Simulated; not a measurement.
# Filling a parabolic well with ω = 0.127 hartree*, with a point charge of +1 at the centre, 21 to 31 electrons, part 3 of 3

a radial solver, non-relativistic spin-polarised Kohn-Sham, PBE, spherically averaged shells. The steps go on from the part before.

### Step 12. N = 31

Next run: add 1f down. Settings:

```ini
kind = parabolic
xc = PBE
omega = 0.127  # hartree
z = 1  # e
electrons = 31
background = 0  # e
configuration = 1s2 1p6 1d10 2s2 1f(up 7, down 4)
```

The program writes no log. Results of the run, from its result record (rounded, main fields):

```text
{
  "status": "converged",
  "energy_total [hartree]": 63.3420552,
  "energy_kinetic [hartree]": 2.746299,
  "energy_external [hartree]": 17.35606,
  "energy_hartree [hartree]": 47.86744,
  "energy_xc [hartree]": -4.627747,
  "energy_background [hartree]": 0.0,
  "orbitals [level, occupation, hartree, mean radius in bohr]": [
    ["1s up", 1, 3.43452, 2.5772],
    ["1p up", 3, 3.5132, 8.70862],
    ["1d up", 5, 3.54327, 9.54311],
    ["2s up", 1, 3.50714, 8.45611],
    ["1f up", 7, 3.57925, 10.1173],
    ["1s down", 1, 3.4332, 2.58775],
    ["1p down", 3, 3.51683, 8.42119],
    ["1d down", 5, 3.54902, 9.38102],
    ["2s down", 1, 3.51159, 8.21777],
    ["1f down", 4, 3.5863, 10.0266]
  ],
  "r2_mean [bohr^2]": 88.684,
  "mag [bohr magneton]": 3,
  "err": 1.9e-09
}
```

Next run: add 2p up. Changed: configuration = 1s2 1p6 1d10 2s2 1f(up 7, down 3) 2p(up 1, down 0).

Result:

```text
{
  "status": "converged",
  "energy_total [hartree]": 63.3576762,
  "energy_kinetic [hartree]": 2.747143,
  "energy_external [hartree]": 17.35709,
  "energy_hartree [hartree]": 47.86844,
  "energy_xc [hartree]": -4.614995,
  "energy_background [hartree]": 0.0,
  "orbitals [level, occupation, hartree, mean radius in bohr]": [
    ["1s up", 1, 3.44474, 2.92224],
    ["1p up", 3, 3.51108, 8.73376],
    ["1d up", 5, 3.54098, 9.57317],
    ["2s up", 1, 3.5073, 8.32027],
    ["1f up", 7, 3.57673, 10.1443],
    ["2p up", 1, 3.60091, 7.85038],
    ["1s down", 1, 3.44804, 2.67133],
    ["1p down", 3, 3.51953, 8.67095],
    ["1d down", 5, 3.54987, 9.45147],
    ["2s down", 1, 3.51371, 8.2774],
    ["1f down", 3, 3.58658, 10.0319]
  ],
  "r2_mean [bohr^2]": 88.70216,
  "mag [bohr magneton]": 5,
  "err": 8.3e-10
}
```

Next run: add 2p down. Changed: configuration = 1s2 1p6 1d10 2s2 1f(up 7, down 3) 2p(up 0, down 1).

Result:

```text
{
  "status": "converged",
  "energy_total [hartree]": 63.360194,
  "energy_kinetic [hartree]": 2.751355,
  "energy_external [hartree]": 17.35839,
  "energy_hartree [hartree]": 47.8666,
  "energy_xc [hartree]": -4.616151,
  "energy_background [hartree]": 0.0,
  "orbitals [level, occupation, hartree, mean radius in bohr]": [
    ["1s up", 1, 3.4499, 2.72837],
    ["1p up", 3, 3.51352, 8.95667],
    ["1d up", 5, 3.54186, 9.62078],
    ["2s up", 1, 3.50734, 8.46752],
    ["1f up", 7, 3.57723, 10.1326],
    ["1s down", 1, 3.44417, 2.89322],
    ["1p down", 3, 3.51644, 8.42178],
    ["1d down", 5, 3.54863, 9.39748],
    ["2s down", 1, 3.51357, 8.09667],
    ["1f down", 3, 3.58577, 10.0488],
    ["2p down", 1, 3.60381, 8.00621]
  ],
  "r2_mean [bohr^2]": 88.71142,
  "mag [bohr magneton]": 3,
  "err": 1.3e-09
}
```

Next run: move 1f up to 1f down. Changed: configuration = 1s2 1p6 1d10 2s2 1f(up 6, down 5).

Result:

```text
{
  "status": "converged",
  "energy_total [hartree]": 63.3467443,
  "energy_kinetic [hartree]": 2.744772,
  "energy_external [hartree]": 17.35812,
  "energy_hartree [hartree]": 47.86568,
  "energy_xc [hartree]": -4.621832,
  "energy_background [hartree]": 0.0,
  "orbitals [level, occupation, hartree, mean radius in bohr]": [
    ["1s up", 1, 3.43373, 2.57636],
    ["1p up", 3, 3.51434, 8.61728],
    ["1d up", 5, 3.54506, 9.49432],
    ["2s up", 1, 3.50851, 8.38466],
    ["1f up", 6, 3.58143, 10.0912],
    ["1s down", 1, 3.43329, 2.58001],
    ["1p down", 3, 3.51554, 8.52164],
    ["1d down", 5, 3.54697, 9.44059],
    ["2s down", 1, 3.50998, 8.30537],
    ["1f down", 5, 3.58377, 10.0612]
  ],
  "r2_mean [bohr^2]": 88.69067,
  "mag [bohr magneton]": 1,
  "err": 9.4e-10
}
```

| candidate | configuration | above the lowest (hartree*) |
| --- | --- | --- |
| add 1f down | 1s2 1p6 1d10 2s2 1f(up 7, down 4) | lowest |
| add 2p up | 1s2 1p6 1d10 2s2 1f(up 7, down 3) 2p(up 1, down 0) | 0.0156 |
| add 2p down | 1s2 1p6 1d10 2s2 1f(up 7, down 3) 2p(up 0, down 1) | 0.0181 |
| move 1f up to 1f down | 1s2 1p6 1d10 2s2 1f(up 6, down 5) | 0.00469 |

Lowest: 1s2 1p6 1d10 2s2 1f(up 7, down 4).

### Step 13. Collected

| N | configuration | unpaired | chemical potential (hartree*) | addition energy (hartree*) | rms radius (bohr*) |
| --- | --- | --- | --- | --- | --- |
| 21 | 1s2 1p6 1d10 2s2 1f(up 1, down 0) | 1 | 2.698 | 0.0872 | 8.17 |
| 22 | 1s2 1p6 1d10 2s2 1f(up 2, down 0) | 2 | 2.785 | 0.0864 | 8.31 |
| 23 | 1s2 1p6 1d10 2s2 1f(up 3, down 0) | 3 | 2.871 | 0.0855 | 8.45 |
| 24 | 1s2 1p6 1d10 2s2 1f(up 4, down 0) | 4 | 2.957 | 0.0847 | 8.59 |
| 25 | 1s2 1p6 1d10 2s2 1f(up 5, down 0) | 5 | 3.042 | 0.0838 | 8.72 |
| 26 | 1s2 1p6 1d10 2s2 1f(up 6, down 0) | 6 | 3.125 | 0.0830 | 8.84 |
| 27 | 1s2 1p6 1d10 2s2 1f(up 7, down 0) | 7 | 3.208 | 0.101 | 8.96 |
| 28 | 1s2 1p6 1d10 2s2 1f(up 7, down 1) | 6 | 3.310 | 0.0797 | 9.08 |
| 29 | 1s2 1p6 1d10 2s2 1f(up 7, down 2) | 5 | 3.389 | 0.0792 | 9.20 |
| 30 | 1s2 1p6 1d10 2s2 1f(up 7, down 3) | 4 | 3.469 | 0.0786 | 9.31 |
| 31 | 1s2 1p6 1d10 2s2 1f(up 7, down 4) | 3 | 3.547 | - | 9.42 |

Chemical potential E(N) - E(N-1); addition energy E(N+1) + E(N-1) - 2E(N).

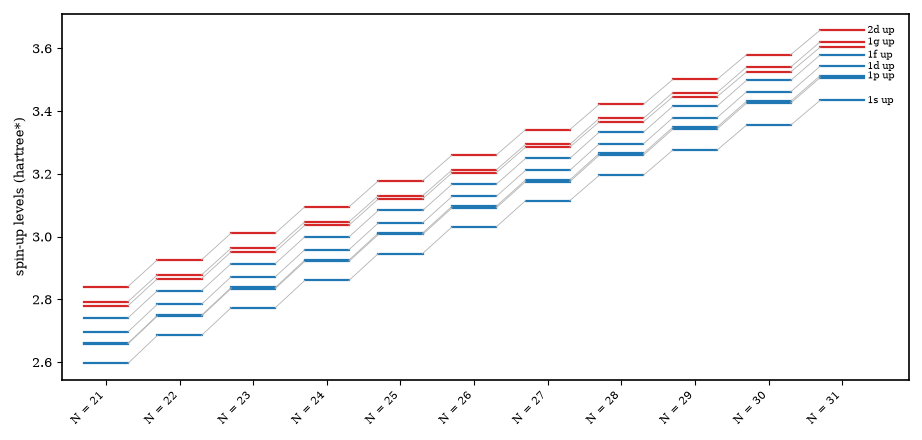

Spin-up levels of the kept configurations; wholly or partly filled blue, empty red.

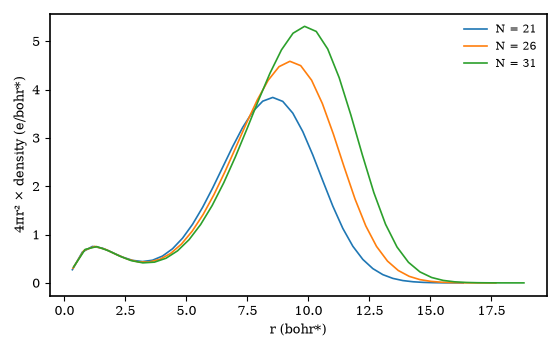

Radial distributions of the electrons.

### Step 14. Outcome

What follows sums up all 3 parts.

| quantity | value |
| --- | --- |
| closed shells at N | none in this range |
| largest addition energy | 0.101 hartree* at N = 27 (of N = 21 to 30) |
| most unpaired electrons | 7 at N = 27 |
| configuration at N = 31 | 1s2 1p6 1d10 2s2 1f(up 7, down 4) |

In words: No closed-shell configuration falls in this range; the second difference peaks at N = 27, where a shell is half full. Among the lowest states kept at each count, up to 7 electrons are unpaired (N = 27), since exchange favours parallel spins. The model keeps every shell spherical, so real clusters and dots, which can deform, may order levels otherwise.
